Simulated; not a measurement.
# Infrared lines of NaCl

A single layer of NaCl with a square cell, 2.9 Å from its lowest to its highest nuclei; a = 3.876 Å in the plane. The modes were computed with PBEsol by linear response (a plane-wave cutoff of 420 eV and 8 × 8 × 1 k-points). Each line is drawn with a width of 8 cm⁻¹, chosen for the plot; the lines are those of transverse modes.

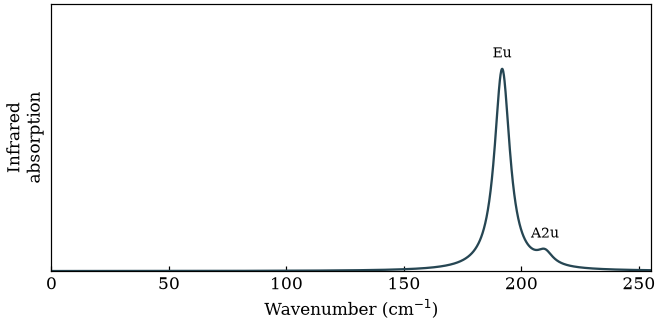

Of the 12 modes at the zone centre three are acoustic. The other 9 lie at six frequencies. The strongest infrared line is the Eu one at 191.8 cm⁻¹.

| frequency (cm⁻¹) | modes | symmetry | infrared (strongest = 100) |
| --- | --- | --- | --- |
| 65.0 | 2 | Eg | 0 |
| 132.7 | 1 | A1g | 0 |
| 143.9 | 1 | A1g | 0 |
| 191.8 | 2 | Eu | 100 |
| 195.7 | 2 | Eg | 0 |
| 210.1 | 1 | A2u | 6.4 |

The run (DFPT phonons, PBEsol, NaCl, 4 atoms, k-mesh 8×8×1, cutoff 420 eV) took 63 s on 4 threads of Arm Neoverse V1, shared host.
